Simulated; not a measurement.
## 1T-MnCl2 monolayer: dipole of the cell against applied field, fitted and tested on a withheld row

System: 1T-MnCl2 monolayer, 2 Cl and 1 Mn in the cell. Cell as run: a = 3.660, b = 3.660, c = 20.796 Å, angles 90.0, 90.0, 120.0°, 3 atoms. From the study “1T-MnCl2 monolayer in a perpendicular field”.

Method: plane-wave DFT, PBE-D4, built-in PAW; response to a field along the normal, atoms held. The program's warnings: stability check not made and xc potential rough in thin density. Semilocal functionals give gaps that are too small, and excitons are not included.

The table, with one value held back:

```
applied field (V/Å)  dipole of the cell (e·Å)
               -0.3                   -0.0770
               -0.1                   -0.0257
                  0                    0.0000
                0.1                         ?
                0.5                    0.1284
```

**Question.** Fit the rows given and predict the dipole of the cell at applied field = 0.1 V/Å.

**Law.** In a weak field the induced dipole is proportional to the field, so the points should lie on a straight line whose intercept is the permanent dipole. In symbols, p = c0 + c1 F, with dipole of the cell in e·Å.

**Fit.** Least squares on 4 rows: the means are 0.025 for F and 0.006425 for the value; the sums about the means are Sxx = 0.3475 and Sxy = 0.0892275. So c1 = Sxy/Sxx = 0.25677 and c0 = 0.006425 − c1 × 0.025 = 5.7554e-6.

```
applied field (V/Å)  computed       fit  computed − fit
               -0.3   -0.0770  -0.07703         0.00003
               -0.1   -0.0257  -0.02567        -0.00003
                  0    0.0000   0.00001        -0.00001
                0.5    0.1284   0.12839         0.00001
```

The slope, 0.257 e Å²/V, is the response of the cell; times 14.40 eV Å it is a polarisability volume α of 3.7 Å³. Over the cell's area of 11.6 Å², 4πα/A = 4.01 Å, which in a slab model is d (1 − 1/ε).

**Prediction.** At applied field = 0.1 V/Å the law predicts 0.02568 e·Å. The computed value is 0.0257 e·Å, within one unit of its last digit of the prediction. The row lies between fitted rows, so this is an interpolation. The miss is of the size of the rounding of the printed values.

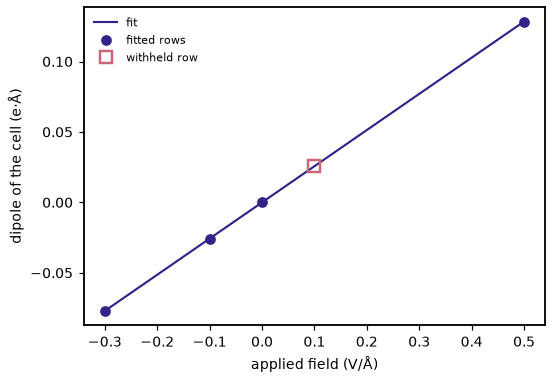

The rows, the fitted law and the withheld row.

Measured cost of this study's runs, whether or not they are used above (PBE-D4, spin-polarised, MnCl2, 3 atoms, k-mesh 18×18×1, cutoff 420 eV), all on 2 threads of Arm Neoverse V2, shared host:

| run | runs | wall time |
| --- | --- | --- |
| SCF, bands and DOS | 2 | 37 to 38 s each |
| SCF and bands | 3 | 29 to 31 s each |

[Logs are printed without paths, hosts, clocks, repeated set-up lines and the standing remarks that a program may print on its own settings, such as how far it seeks lower states.]

[Hosts, paths, dates, database ids (printed as entryN), source tags and the programs' standing remarks are cut or masked in the printed files.]

[Maps of the electrostatic potential energy from the program leave out the sawtooth potential of an applied field or a dipole correction, so their vacuum need not be flat; planar profiles and work functions include it.]
